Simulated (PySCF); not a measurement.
```xyz
13
charge 0, multiplicity 1
C     1.4054   -1.4205    0.8264
C     0.0595   -1.0318    1.2267
C    -0.9895   -0.5249    1.4555
Si   -2.4705    0.5518    1.7860
C    -3.4314    0.6677    0.1838
H     1.3385   -1.5824   -0.1773
H     2.1866   -0.7113    1.0220
H     1.6842   -2.3466    1.3638
H    -2.1072    1.8520    2.3359
H    -3.2275   -0.3318    2.7232
H    -4.2644    1.3179    0.2372
H    -3.8734   -0.2212   -0.1554
H    -2.7157    0.9898   -0.7079
```

Geometry: a frame of a GFN2-xTB molecular-dynamics simulation, not a minimum.

Work out the structure from the coordinates.

The molecule is C₄H₈Si. Its SMILES string is `CC#C[SiH2]C`. It has no ring. Among its groups: alkyne, Si–H bond. Coordination, clear cases only: 2 C tetrahedral; 1 Si tetrahedral.

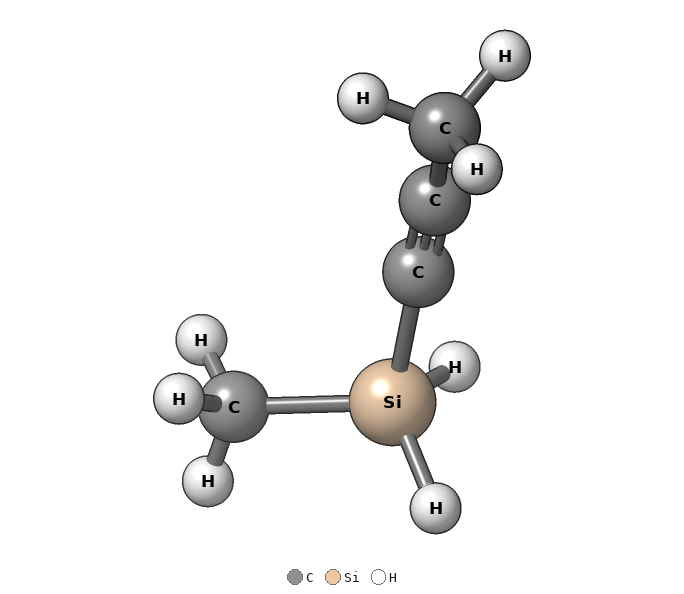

The TDDFT PBE0/def2-SVPD run behind this (13 atoms in its input) needed 13 s (wall time) on one thread of Arm Neoverse V1, with a peak memory of 0.74 GiB. The host was shared, so the time is rough.
